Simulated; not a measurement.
A free Og atom; electrons: [Rn] 5f14 6d10 6f2 7s2 7p4 (high spin). Method: scalar-relativistic Kohn-Sham, Wu-Cohen GGA, spin-polarised, spherical densities, finite nucleus; computed with the in-house radial solver.

Wanted: the radial spin density.

The curve integrates to 4 unpaired electrons, held by 6f (+2) and 7p (+2). Its largest value, 1.30 electrons/bohr, lies near r = 2.2 bohr. Regions of the opposite sign are negligible.

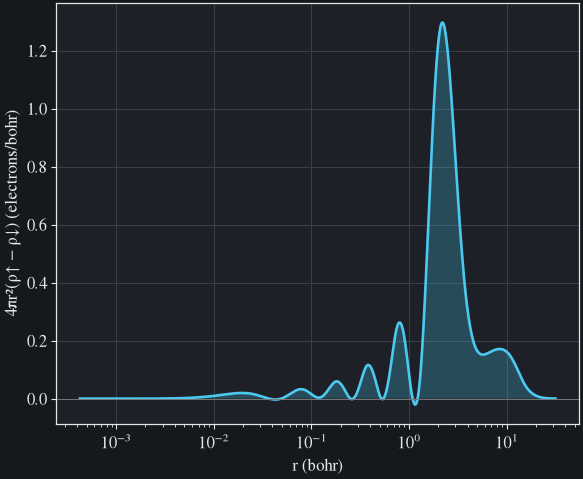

The run behind this took 0.55 s of wall time on one thread (processor not recorded).
